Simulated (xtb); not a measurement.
CH5FO2Si: frequency calculation (part 1 of 2)

The run: frequency calculation of CH5FO2Si. Method and program: GFN2-xTB (xtb 6.7.1).

The geometry was optimised with GFN2-xTB.

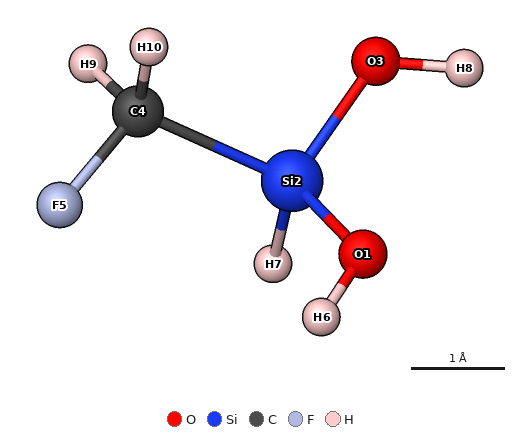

*The structure (ball-and-stick view, seen at a tilt; atoms are numbered from 1 in the order of the input).*

Bond lengths as drawn: C–F 1.39 Å, C–H 1.09 Å, C–Si 1.91 Å, H–O 0.95 Å, H–Si 1.46 Å and O–Si 1.62 to 1.63 Å.

**Input file (coord)**
```
$coord
     -2.777103718228     -1.907791906377      0.034978830567  o
      0.099437388678     -1.020036367550     -0.584284420473  si
      1.965712012097     -2.605006360058      1.242098084455  o
      0.665353671219      2.424065083625      0.338393257137  c
     -0.964478419487      3.988928390166     -0.991085763321  f
     -4.184118201579     -0.963968193433     -0.575723961128  h
      0.660232513422     -1.420072490873     -3.254429640047  h
      1.660256681312     -4.353097511643      1.555074525216  h
      2.571331440517      3.069538836013     -0.103556991629  h
      0.303395529309      2.787402725607      2.338517181963  h
$end
```

**File input.inp**
```
$hess
   sccacc=0.005
$end
```

Run on 1 thread of Intel Xeon @ 2.50GHz (Skylake/Cascade Lake), 189 GiB of memory available, shared host.

Run as:
```bash
xtb coord -I input.inp --hess > xtb.out
```

**The program's output**
```
* xtb version 6.7.1
   ID    Z sym.   atoms
    1    8 o      1, 3
    2   14 si     2
    3    6 c      4
    4    9 f      5
    5    1 h      6-10

           -------------------------------------------------
          |                Calculation Setup                |
           -------------------------------------------------

          program call               : xtb coord -I input.inp --hess
          coordinate file            : coord
          omp threads                :                     1

           -------------------------------------------------
          |                 G F N 2 - x T B                 |
           -------------------------------------------------

      * Hamiltonian:
        H0-scaling (s, p, d)           1.850000    2.230000    2.230000
        zeta-weighting                 0.500000
      * Dispersion:
        s8                             2.700000
        a1                             0.520000
        a2                             5.000000
        s9                             5.000000
      * Repulsion:
        kExp                           1.500000    1.000000
        rExp                           1.000000
      * Coulomb:
        alpha                          2.000000
        third order                    shell-resolved
        anisotropic                    true
        a3                             3.000000
        a5                             4.000000
        cn-shift                       1.200000
        cn-exp                         4.000000
        max-rad                        5.000000

          ...................................................
          :                      SETUP                      :
          :.................................................:
          :  # basis functions                  31          :
          :  # atomic orbitals                  30          :
          :  # shells                           16          :
          :  # electrons                        32          :
          :  max. iterations                   250          :
          :  Hamiltonian                  GFN2-xTB          :
          :  restarted?                      false          :
          :  GBSA solvation                  false          :
          :  PC potential                    false          :
          :  electronic temp.          300.0000000     K    :
          :  accuracy                    1.0000000          :
          :  -> integral cutoff          0.2500000E+02      :
          :  -> integral neglect         0.1000000E-07      :
          :  -> SCF convergence          0.1000000E-05 Eh   :
          :  -> wf. convergence          0.1000000E-03 e    :
          :  Broyden damping             0.4000000          :
          :  net charge                          0          :
          :  unpaired electrons                  0          :
          ...................................................

 iter      E             dE          RMSdq      gap      omega  full diag
   1    -19.4587407 -0.194587E+02  0.714E+00    7.53       0.0  T
   2    -19.4949199 -0.361792E-01  0.420E+00    6.76       1.0  T
   3    -19.4951869 -0.266993E-03  0.192E+00    7.11       1.0  T
   4    -19.4983343 -0.314735E-02  0.813E-01    6.77       1.0  T
   5    -19.4978768  0.457483E-03  0.588E-01    7.05       1.0  T
   6    -19.4996259 -0.174916E-02  0.180E-01    6.93       1.0  T
   7    -19.4997747 -0.148765E-03  0.494E-02    6.88       1.0  T
   8    -19.4997775 -0.282884E-05  0.683E-03    6.89       4.6  T
   9    -19.4997775  0.186401E-07  0.389E-03    6.89       8.1  T
  10    -19.4997776 -0.726249E-07  0.131E-03    6.89      24.2  T
  11    -19.4997776 -0.806855E-08  0.532E-04    6.89      59.4  T
  12    -19.4997776 -0.170968E-08  0.788E-05    6.89     401.2  T

   *** convergence criteria satisfied after 12 iterations ***

         #    Occupation            Energy/Eh            Energy/eV
      -------------------------------------------------------------
         1        2.0000           -0.8009994             -21.7963
       ...           ...                  ...                  ...
        10        2.0000           -0.5042195             -13.7205
        11        2.0000           -0.4962107             -13.5026
        12        2.0000           -0.4904504             -13.3458
        13        2.0000           -0.4778445             -13.0028
        14        2.0000           -0.4530794             -12.3289
        15        2.0000           -0.4391819             -11.9507
        16        2.0000           -0.4009731             -10.9110 (HOMO)
        17                         -0.1479116              -4.0249 (LUMO)
        18                         -0.1384714              -3.7680
        19                         -0.0893496              -2.4313
        20                         -0.0051666              -0.1406
        21                          0.0359921               0.9794
       ...                                ...                  ...
        30                          0.8005524              21.7841
      -------------------------------------------------------------
                  HL-Gap            0.2530615 Eh            6.8862 eV
             Fermi-level           -0.2744423 Eh           -7.4680 eV

 SCC (total)                   0 d,  0 h,  0 min,  0.016 sec
 SCC setup                      ...        0 min,  0.000 sec (  1.265%)
 Dispersion                     ...        0 min,  0.000 sec (  0.572%)
 classical contributions        ...        0 min,  0.000 sec (  0.210%)
 integral evaluation            ...        0 min,  0.002 sec ( 13.979%)
 iterations                     ...        0 min,  0.008 sec ( 49.709%)
 molecular gradient             ...        0 min,  0.005 sec ( 31.629%)
 printout                       ...        0 min,  0.000 sec (  2.471%)

         :::::::::::::::::::::::::::::::::::::::::::::::::::::
         ::                     SUMMARY                     ::
         :::::::::::::::::::::::::::::::::::::::::::::::::::::
         :: total energy             -19.375320769732 Eh    ::
         :: gradient norm              0.000063178886 Eh/a0 ::
         :: HOMO-LUMO gap              6.886154669803 eV    ::
         ::.................................................::
         :: SCC energy               -19.499772568694 Eh    ::
         :: -> isotropic ES            0.074300745036 Eh    ::
         :: -> anisotropic ES          0.000018174020 Eh    ::
         :: -> anisotropic XC         -0.004876087702 Eh    ::
         :: -> dispersion             -0.004872603791 Eh    ::
         :: repulsion energy           0.124451798962 Eh    ::
         :: add. restraining           0.000000000000 Eh    ::
         :: total charge               0.000000000000 e     ::
         :::::::::::::::::::::::::::::::::::::::::::::::::::::

           -------------------------------------------------
          |                Numerical Hessian                |
           -------------------------------------------------
step length          :   0.00500
SCC accuracy         :   0.00500
Hessian scale factor :   1.00000
frozen atoms in %    :   0.00000    0
RMS gradient         :   0.00006
estimated CPU  time      0.01 min

writing file <hessian>.

 projected vibrational frequencies (cm⁻¹)
eigval :       -0.00    -0.00    -0.00     0.00     0.00     0.00
eigval :       51.87   135.64   201.41   254.21   303.40   312.49
eigval :      334.02   671.90   685.39   707.51   770.90   797.18
eigval :      815.06   896.86   951.92  1023.53  1198.50  1282.73
eigval :     1447.99  2290.71  2961.60  2990.89  3669.28  3684.95
           -------------------------------------------------
          |                Property Printout                |
           -------------------------------------------------

    * Orbital Energies and Occupations

         #    Occupation            Energy/Eh            Energy/eV
      -------------------------------------------------------------
         1        2.0000           -0.8009994             -21.7963
       ...           ...                  ...                  ...
         4        2.0000           -0.6513552             -17.7243
         5        2.0000           -0.5870653             -15.9749
         6        2.0000           -0.5789439             -15.7539
         7        2.0000           -0.5459624             -14.8564
         8        2.0000           -0.5202926             -14.1579
         9        2.0000           -0.5196742             -14.1411
        10        2.0000           -0.5042193             -13.7205
        11        2.0000           -0.4962102             -13.5026
        12        2.0000           -0.4904502             -13.3458
        13        2.0000           -0.4778439             -13.0028
        14        2.0000           -0.4530793             -12.3289
        15        2.0000           -0.4391819             -11.9507
        16        2.0000           -0.4009732             -10.9110 (HOMO)
        17                         -0.1479122              -4.0249 (LUMO)
        18                         -0.1384721              -3.7680
        19                         -0.0893502              -2.4313
        20                         -0.0051667              -0.1406
        21                          0.0359919               0.9794
        22                          0.0706306               1.9220
        23                          0.1090241               2.9667
        24                          0.1842453               5.0136
        25                          0.2082925               5.6679
        26                          0.2228442               6.0639
        27                          0.3718444              10.1184
       ...                                ...                  ...
        30                          0.8005519              21.7841
      -------------------------------------------------------------
                  HL-Gap            0.2530610 Eh            6.8861 eV
             Fermi-level           -0.2744427 Eh           -7.4680 eV

     #   Z          covCN         q      C6AA      α(0)
     1   8 o        1.576    -0.464    22.179     6.355
     2  14 si       3.349     0.573   110.494    20.989
     3   8 o        1.576    -0.465    22.206     6.359
     4   6 c        3.504    -0.001    22.174     6.978
     5   9 f        0.790    -0.288    12.188     4.124
     6   1 h        0.810     0.316     0.673     1.289
     7   1 h        0.919    -0.063     4.414     3.286
     8   1 h        0.811     0.315     0.676     1.291
     9   1 h        0.925     0.033     2.540     2.492
    10   1 h        0.924     0.043     2.407     2.426

 Mol. C6AA /au·bohr⁶  :       1188.348742
 Mol. C8AA /au·bohr⁸  :      36707.928911
 Mol. α(0) /au        :         55.588052

Wiberg/Mayer (AO) data.
largest (>0.10) Wiberg bond orders for each atom
```
